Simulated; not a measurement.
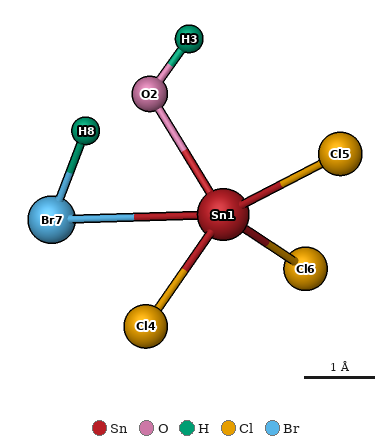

The structure as given in the input (ball-and-stick view, seen at a tilt; atoms are numbered from 1 in the order of the input). Sticks mark near contacts.

# Molecular dynamics, with input and output: SnH2BrCl3O (part 1 of 3)

The run: molecular dynamics of SnH2BrCl3O. Method and program: RKS PBE-D4/def2-SVP.

It belongs to a series of runs on one base structure; here: dynamics from the highest image of the converged band. Figures and captions count atoms from 1; the log counts them from 0 in places.

### The input
```yaml
crystal:
  periodic: [false, false, false]
  atoms:
    - { symbol: Sn, position_ang: [0.05757, -0.146723, -0.026798] }
    - { symbol: O, position_ang: [0.071357, -0.114123, 2.020454] }
    - { symbol: H, position_ang: [-0.736916, 0.299729, 2.391707] }
    - { symbol: Cl, position_ang: [2.129515, 0.380002, -0.971361] }
    - { symbol: Cl, position_ang: [-1.300093, 1.763662, -0.321604] }
    - { symbol: Cl, position_ang: [-1.160928, -1.849596, -1.081821] }
    - { symbol: Br, position_ang: [1.523168, -2.54007, 1.417908] }
    - { symbol: H, position_ang: [0.742427, -1.465481, 2.173812] }
basis:
  gaussian: { orbitals: def2-SVP }
hamiltonian:
  xc: pbe
  dispersion: d4
md:
  timestep: 0.5
  n_steps: 200
  ensemble: nve
  temperature: 100.0
  initial_velocities: maxwell_boltzmann
  seed: 9970
```

Run as:
```bash
dft run input.yaml --threads 4 --pin off --max-ram 5120MiB --backend cpu --events-out ev --progress --plain --runs-dir out
```

### Log
```
Engine: dft, x86_64-unknown-linux-gnu
Functional definition: PBE
  parameter kappa = 0.804
  parameter beta = 0.06672455060314922
  exchange = pbe_x(kappa = kappa, mu = beta*pi^2/3)
  correlation = pbe_c(beta = beta)
1480 factors; their error is unknown
mean field evaluation 1: about -115473.2006 eV, gradient 5.7e1 eV
mean field evaluation 2: about -115388.5969 eV, gradient 1.7e2 eV
mean field evaluation 4: about -115478.5682 eV, gradient 1.7e1 eV
mean field evaluation 8: about -115479.3518 eV, gradient 1.5e-1 eV
mean field evaluation 16: about -115479.2614 eV, gradient 1.0e-3 eV
mean field -115479.26142650 eV, -4243.7845827690 hartree, gradient 1.9e-5 eV, S^2 0.000000; 0 other end points of the search recorded, 0 dependent functions left out
the calculation of the forces begins
reference -115479.26146447 eV, -4243.7845841646 hartree; 59, 59 occupied and 77, 77 virtual orbitals, 1480 factors
md step     0: t =     0.00 fs  T =   100.0 K  F+E_penalty+E_count = -115479.60428373 eV  E_kin = 0.077556 eV  conserved = -115479.52672773 eV  (29 SCF iters)
these checks for a lower state are left out or cut short: starts, cluster_reference, orbital_swaps, neighbouring_geometries, increment
1480 factors; their error is unknown
mean field -115479.26104504 eV, -4243.7845687508 hartree, gradient 1.2e-5 eV, S^2 0.000000; 0 other end points of the search recorded, 0 dependent functions left out
the calculation of the forces begins
reference -115479.26108301 eV, -4243.7845701461 hartree; 59, 59 occupied and 77, 77 virtual orbitals, 1480 factors
md step     1: t =     0.50 fs  T =    99.6 K  F+E_penalty+E_count = -115479.60393770 eV  E_kin = 0.077215 eV  conserved = -115479.52672260 eV  (29 SCF iters)
[... from here on the SCF iterations and repeated set-up lines of each step are left out, up to the last step ...]
md step     2: t =     1.00 fs  T =    98.3 K  F+E_penalty+E_count = -115479.60298510 eV  E_kin = 0.076276 eV  conserved = -115479.52670894 eV  (29 SCF iters)
md step     3: t =     1.50 fs  T =    96.6 K  F+E_penalty+E_count = -115479.60163808 eV  E_kin = 0.074945 eV  conserved = -115479.52669298 eV  (29 SCF iters)
md step     4: t =     2.00 fs  T =    94.7 K  F+E_penalty+E_count = -115479.60014636 eV  E_kin = 0.073465 eV  conserved = -115479.52668165 eV  (29 SCF iters)
md step     5: t =     2.50 fs  T =    92.8 K  F+E_penalty+E_count = -115479.59868577 eV  E_kin = 0.072006 eV  conserved = -115479.52667999 eV  (29 SCF iters)
md step     6: t =     3.00 fs  T =    91.0 K  F+E_penalty+E_count = -115479.59728294 eV  E_kin = 0.070595 eV  conserved = -115479.52668775 eV  (29 SCF iters)
md step     7: t =     3.50 fs  T =    89.1 K  F+E_penalty+E_count = -115479.59581940 eV  E_kin = 0.069120 eV  conserved = -115479.52669974 eV  (29 SCF iters)
md step     8: t =     4.00 fs  T =    86.9 K  F+E_penalty+E_count = -115479.59411082 eV  E_kin = 0.067402 eV  conserved = -115479.52670869 eV  (29 SCF iters)
md step     9: t =     4.50 fs  T =    84.2 K  F+E_penalty+E_count = -115479.59201788 eV  E_kin = 0.065308 eV  conserved = -115479.52670939 eV  (29 SCF iters)
md step    10: t =     5.00 fs  T =    81.0 K  F+E_penalty+E_count = -115479.58952942 eV  E_kin = 0.062829 eV  conserved = -115479.52670054 eV  (29 SCF iters)
md step    11: t =     5.50 fs  T =    77.5 K  F+E_penalty+E_count = -115479.58678151 eV  E_kin = 0.060096 eV  conserved = -115479.52668551 eV  (29 SCF iters)
md step    12: t =     6.00 fs  T =    73.9 K  F+E_penalty+E_count = -115479.58400720 eV  E_kin = 0.057337 eV  conserved = -115479.52667014 eV  (23 SCF iters)
md step    13: t =     6.50 fs  T =    70.6 K  F+E_penalty+E_count = -115479.58144588 eV  E_kin = 0.054786 eV  conserved = -115479.52666021 eV  (23 SCF iters)
md step    14: t =     7.00 fs  T =    67.8 K  F+E_penalty+E_count = -115479.57925231 eV  E_kin = 0.052593 eV  conserved = -115479.52665926 eV  (23 SCF iters)
md step    15: t =     7.50 fs  T =    65.5 K  F+E_penalty+E_count = -115479.57744162 eV  E_kin = 0.050774 eV  conserved = -115479.52666715 eV  (23 SCF iters)
md step    16: t =     8.00 fs  T =    63.5 K  F+E_penalty+E_count = -115479.57589091 eV  E_kin = 0.049211 eV  conserved = -115479.52668026 eV  (23 SCF iters)
md step    17: t =     8.50 fs  T =    61.5 K  F+E_penalty+E_count = -115479.57439703 eV  E_kin = 0.047704 eV  conserved = -115479.52669289 eV  (23 SCF iters)
md step    18: t =     9.00 fs  T =    59.4 K  F+E_penalty+E_count = -115479.57276842 eV  E_kin = 0.046070 eV  conserved = -115479.52669871 eV  (23 SCF iters)
md step    19: t =     9.50 fs  T =    57.0 K  F+E_penalty+E_count = -115479.57091749 eV  E_kin = 0.044223 eV  conserved = -115479.52669487 eV  (23 SCF iters)
md step    20: t =    10.00 fs  T =    54.4 K  F+E_penalty+E_count = -115479.56890750 eV  E_kin = 0.042225 eV  conserved = -115479.52668253 eV  (23 SCF iters)
md step    21: t =    10.50 fs  T =    51.9 K  F+E_penalty+E_count = -115479.56693138 eV  E_kin = 0.040264 eV  conserved = -115479.52666746 eV  (23 SCF iters)
md step    22: t =    11.00 fs  T =    49.7 K  F+E_penalty+E_count = -115479.56522334 eV  E_kin = 0.038566 eV  conserved = -115479.52665698 eV  (30 SCF iters)
md step    23: t =    11.50 fs  T =    48.1 K  F+E_penalty+E_count = -115479.56394537 eV  E_kin = 0.037289 eV  conserved = -115479.52665642 eV  (22 SCF iters)
md step    24: t =    12.00 fs  T =    47.0 K  F+E_penalty+E_count = -115479.56310635 eV  E_kin = 0.036440 eV  conserved = -115479.52666600 eV  (23 SCF iters)
md step    25: t =    12.50 fs  T =    46.3 K  F+E_penalty+E_count = -115479.56255836 eV  E_kin = 0.035878 eV  conserved = -115479.52668084 eV  (23 SCF iters)
md step    26: t =    13.00 fs  T =    45.6 K  F+E_penalty+E_count = -115479.56207200 eV  E_kin = 0.035378 eV  conserved = -115479.52669361 eV  (23 SCF iters)
md step    27: t =    13.50 fs  T =    44.8 K  F+E_penalty+E_count = -115479.56144863 eV  E_kin = 0.034750 eV  conserved = -115479.52669850 eV  (23 SCF iters)
md step    28: t =    14.00 fs  T =    43.7 K  F+E_penalty+E_count = -115479.56061117 eV  E_kin = 0.033917 eV  conserved = -115479.52669382 eV  (23 SCF iters)
md step    29: t =    14.50 fs  T =    42.5 K  F+E_penalty+E_count = -115479.55963120 eV  E_kin = 0.032949 eV  conserved = -115479.52668238 eV  (24 SCF iters)
md step    30: t =    15.00 fs  T =    41.3 K  F+E_penalty+E_count = -115479.55868629 eV  E_kin = 0.032016 eV  conserved = -115479.52666981 eV  (24 SCF iters)
md step    31: t =    15.50 fs  T =    40.4 K  F+E_penalty+E_count = -115479.55797257 eV  E_kin = 0.031311 eV  conserved = -115479.52666197 eV  (24 SCF iters)
md step    32: t =    16.00 fs  T =    39.9 K  F+E_penalty+E_count = -115479.55761309 eV  E_kin = 0.030951 eV  conserved = -115479.52666253 eV  (24 SCF iters)
md step    33: t =    16.50 fs  T =    39.9 K  F+E_penalty+E_count = -115479.55759904 eV  E_kin = 0.030927 eV  conserved = -115479.52667181 eV  (24 SCF iters)
md step    34: t =    17.00 fs  T =    40.1 K  F+E_penalty+E_count = -115479.55778518 eV  E_kin = 0.031099 eV  conserved = -115479.52668648 eV  (30 SCF iters)
md step    35: t =    17.50 fs  T =    40.3 K  F+E_penalty+E_count = -115479.55794180 eV  E_kin = 0.031241 eV  conserved = -115479.52670089 eV  (30 SCF iters)
md step    36: t =    18.00 fs  T =    40.1 K  F+E_penalty+E_count = -115479.55784399 eV  E_kin = 0.031135 eV  conserved = -115479.52670910 eV  (30 SCF iters)
md step    37: t =    18.50 fs  T =    39.5 K  F+E_penalty+E_count = -115479.55736431 eV  E_kin = 0.030657 eV  conserved = -115479.52670744 eV  (30 SCF iters)
md step    38: t =    19.00 fs  T =    38.5 K  F+E_penalty+E_count = -115479.55652894 eV  E_kin = 0.029832 eV  conserved = -115479.52669648 eV  (30 SCF iters)
md step    39: t =    19.50 fs  T =    37.2 K  F+E_penalty+E_count = -115479.55550810 eV  E_kin = 0.028827 eV  conserved = -115479.52668115 eV  (30 SCF iters)
md step    40: t =    20.00 fs  T =    35.9 K  F+E_penalty+E_count = -115479.55453949 eV  E_kin = 0.027871 eV  conserved = -115479.52666857 eV  (30 SCF iters)
md step    41: t =    20.50 fs  T =    35.0 K  F+E_penalty+E_count = -115479.55381826 eV  E_kin = 0.027154 eV  conserved = -115479.52666454 eV  (29 SCF iters)
md step    42: t =    21.00 fs  T =    34.5 K  F+E_penalty+E_count = -115479.55340790 eV  E_kin = 0.026738 eV  conserved = -115479.52667037 eV  (29 SCF iters)
md step    43: t =    21.50 fs  T =    34.2 K  F+E_penalty+E_count = -115479.55321946 eV  E_kin = 0.026537 eV  conserved = -115479.52668239 eV  (29 SCF iters)
md step    44: t =    22.00 fs  T =    34.0 K  F+E_penalty+E_count = -115479.55306844 eV  E_kin = 0.026375 eV  conserved = -115479.52669360 eV  (29 SCF iters)
md step    45: t =    22.50 fs  T =    33.6 K  F+E_penalty+E_count = -115479.55277895 eV  E_kin = 0.026081 eV  conserved = -115479.52669835 eV  (30 SCF iters)
md step    46: t =    23.00 fs  T =    33.0 K  F+E_penalty+E_count = -115479.55227678 eV  E_kin = 0.025583 eV  conserved = -115479.52669387 eV  (30 SCF iters)
md step    47: t =    23.50 fs  T =    32.2 K  F+E_penalty+E_count = -115479.55163112 eV  E_kin = 0.024949 eV  conserved = -115479.52668188 eV  (23 SCF iters)
md step    48: t =    24.00 fs  T =    31.4 K  F+E_penalty+E_count = -115479.55102789 eV  E_kin = 0.024361 eV  conserved = -115479.52666732 eV  (23 SCF iters)
md step    49: t =    24.50 fs  T =    31.0 K  F+E_penalty+E_count = -115479.55069366 eV  E_kin = 0.024038 eV  conserved = -115479.52665602 eV  (23 SCF iters)
md step    50: t =    25.00 fs  T =    31.1 K  F+E_penalty+E_count = -115479.55080534 eV  E_kin = 0.024153 eV  conserved = -115479.52665222 eV  (23 SCF iters)
md step    51: t =    25.50 fs  T =    31.9 K  F+E_penalty+E_count = -115479.55142277 eV  E_kin = 0.024766 eV  conserved = -115479.52665721 eV  (23 SCF iters)
md step    52: t =    26.00 fs  T =    33.3 K  F+E_penalty+E_count = -115479.55246824 eV  E_kin = 0.025800 eV  conserved = -115479.52666869 eV  (23 SCF iters)
md step    53: t =    26.50 fs  T =    34.9 K  F+E_penalty+E_count = -115479.55376114 eV  E_kin = 0.027079 eV  conserved = -115479.52668214 eV  (23 SCF iters)
md step    54: t =    27.00 fs  T =    36.6 K  F+E_penalty+E_count = -115479.55509293 eV  E_kin = 0.028401 eV  conserved = -115479.52669145 eV  (23 SCF iters)
md step    55: t =    27.50 fs  T =    38.2 K  F+E_penalty+E_count = -115479.55631789 eV  E_kin = 0.029625 eV  conserved = -115479.52669266 eV  (23 SCF iters)
md step    56: t =    28.00 fs  T =    39.6 K  F+E_penalty+E_count = -115479.55741697 eV  E_kin = 0.030732 eV  conserved = -115479.52668514 eV  (23 SCF iters)
md step    57: t =    28.50 fs  T =    41.0 K  F+E_penalty+E_count = -115479.55850579 eV  E_kin = 0.031833 eV  conserved = -115479.52667264 eV  (23 SCF iters)
md step    58: t =    29.00 fs  T =    42.7 K  F+E_penalty+E_count = -115479.55977521 eV  E_kin = 0.033113 eV  conserved = -115479.52666191 eV  (23 SCF iters)
md step    59: t =    29.50 fs  T =    44.8 K  F+E_penalty+E_count = -115479.56138817 eV  E_kin = 0.034729 eV  conserved = -115479.52665922 eV  (23 SCF iters)
md step    60: t =    30.00 fs  T =    47.3 K  F+E_penalty+E_count = -115479.56338401 eV  E_kin = 0.036717 eV  conserved = -115479.52666700 eV  (23 SCF iters)
md step    61: t =    30.50 fs  T =    50.2 K  F+E_penalty+E_count = -115479.56564176 eV  E_kin = 0.038959 eV  conserved = -115479.52668240 eV  (23 SCF iters)
md step    62: t =    31.00 fs  T =    53.2 K  F+E_penalty+E_count = -115479.56792406 eV  E_kin = 0.041225 eV  conserved = -115479.52669881 eV  (29 SCF iters)
md step    63: t =    31.50 fs  T =    55.8 K  F+E_penalty+E_count = -115479.56997883 eV  E_kin = 0.043270 eV  conserved = -115479.52670929 eV  (29 SCF iters)
md step    64: t =    32.00 fs  T =    57.9 K  F+E_penalty+E_count = -115479.57164583 eV  E_kin = 0.044936 eV  conserved = -115479.52671004 eV  (29 SCF iters)
md step    65: t =    32.50 fs  T =    59.6 K  F+E_penalty+E_count = -115479.57291590 eV  E_kin = 0.046214 eV  conserved = -115479.52670157 eV  (29 SCF iters)
md step    66: t =    33.00 fs  T =    60.9 K  F+E_penalty+E_count = -115479.57392086 eV  E_kin = 0.047232 eV  conserved = -115479.52668885 eV  (29 SCF iters)
md step    67: t =    33.50 fs  T =    62.1 K  F+E_penalty+E_count = -115479.57486164 eV  E_kin = 0.048184 eV  conserved = -115479.52667776 eV  (29 SCF iters)
md step    68: t =    34.00 fs  T =    63.5 K  F+E_penalty+E_count = -115479.57591342 eV  E_kin = 0.049240 eV  conserved = -115479.52667347 eV  (30 SCF iters)
md step    69: t =    34.50 fs  T =    65.1 K  F+E_penalty+E_count = -115479.57714441 eV  E_kin = 0.050466 eV  conserved = -115479.52667798 eV  (30 SCF iters)
md step    70: t =    35.00 fs  T =    66.8 K  F+E_penalty+E_count = -115479.57848173 eV  E_kin = 0.051792 eV  conserved = -115479.52669005 eV  (30 SCF iters)
md step    71: t =    35.50 fs  T =    68.4 K  F+E_penalty+E_count = -115479.57973442 eV  E_kin = 0.053030 eV  conserved = -115479.52670481 eV  (30 SCF iters)
md step    72: t =    36.00 fs  T =    69.6 K  F+E_penalty+E_count = -115479.58066883 eV  E_kin = 0.053953 eV  conserved = -115479.52671605 eV  (30 SCF iters)
md step    73: t =    36.50 fs  T =    70.1 K  F+E_penalty+E_count = -115479.58110640 eV  E_kin = 0.054388 eV  conserved = -115479.52671842 eV  (30 SCF iters)
md step    74: t =    37.00 fs  T =    70.0 K  F+E_penalty+E_count = -115479.58100549 eV  E_kin = 0.054295 eV  conserved = -115479.52671053 eV  (30 SCF iters)
md step    75: t =    37.50 fs  T =    69.4 K  F+E_penalty+E_count = -115479.58048606 eV  E_kin = 0.053791 eV  conserved = -115479.52669555 eV  (30 SCF iters)
md step    76: t =    38.00 fs  T =    68.5 K  F+E_penalty+E_count = -115479.57978080 eV  E_kin = 0.053101 eV  conserved = -115479.52667985 eV  (30 SCF iters)
md step    77: t =    38.50 fs  T =    67.6 K  F+E_penalty+E_count = -115479.57913110 eV  E_kin = 0.052460 eV  conserved = -115479.52667091 eV  (30 SCF iters)
md step    78: t =    39.00 fs  T =    67.1 K  F+E_penalty+E_count = -115479.57867513 eV  E_kin = 0.052003 eV  conserved = -115479.52667248 eV  (24 SCF iters)
md step    79: t =    39.50 fs  T =    66.7 K  F+E_penalty+E_count = -115479.57839005 eV  E_kin = 0.051707 eV  conserved = -115479.52668279 eV  (23 SCF iters)
md step    80: t =    40.00 fs  T =    66.3 K  F+E_penalty+E_count = -115479.57811889 eV  E_kin = 0.051423 eV  conserved = -115479.52669558 eV  (23 SCF iters)
md step    81: t =    40.50 fs  T =    65.7 K  F+E_penalty+E_count = -115479.57766624 eV  E_kin = 0.050963 eV  conserved = -115479.52670348 eV  (23 SCF iters)
md step    82: t =    41.00 fs  T =    64.7 K  F+E_penalty+E_count = -115479.57691041 eV  E_kin = 0.050208 eV  conserved = -115479.52670203 eV  (23 SCF iters)
md step    83: t =    41.50 fs  T =    63.4 K  F+E_penalty+E_count = -115479.57587370 eV  E_kin = 0.049182 eV  conserved = -115479.52669139 eV  (23 SCF iters)
md step    84: t =    42.00 fs  T =    61.9 K  F+E_penalty+E_count = -115479.57472106 eV  E_kin = 0.048045 eV  conserved = -115479.52667589 eV  (23 SCF iters)
md step    85: t =    42.50 fs  T =    60.6 K  F+E_penalty+E_count = -115479.57369365 eV  E_kin = 0.047032 eV  conserved = -115479.52666176 eV  (23 SCF iters)
md step    86: t =    43.00 fs  T =    59.8 K  F+E_penalty+E_count = -115479.57301178 eV  E_kin = 0.046357 eV  conserved = -115479.52665450 eV  (20 SCF iters)
md step    87: t =    43.50 fs  T =    59.5 K  F+E_penalty+E_count = -115479.57278930 eV  E_kin = 0.046133 eV  conserved = -115479.52665668 eV  (20 SCF iters)
md step    88: t =    44.00 fs  T =    59.7 K  F+E_penalty+E_count = -115479.57299309 eV  E_kin = 0.046326 eV  conserved = -115479.52666706 eV  (20 SCF iters)
md step    89: t =    44.50 fs  T =    60.3 K  F+E_penalty+E_count = -115479.57346226 eV  E_kin = 0.046781 eV  conserved = -115479.52668110 eV  (20 SCF iters)
md step    90: t =    45.00 fs  T =    61.0 K  F+E_penalty+E_count = -115479.57397977 eV  E_kin = 0.047287 eV  conserved = -115479.52669258 eV  (23 SCF iters)
```

The PBE-D4/def2-SVP dynamics run behind this (8 atoms in its input) took 2.2 min of wall time on 4 threads of AMD EPYC 9R45 (Zen 5), with a peak memory of 0.24 GiB. The host was shared with other jobs. The program was a development build.
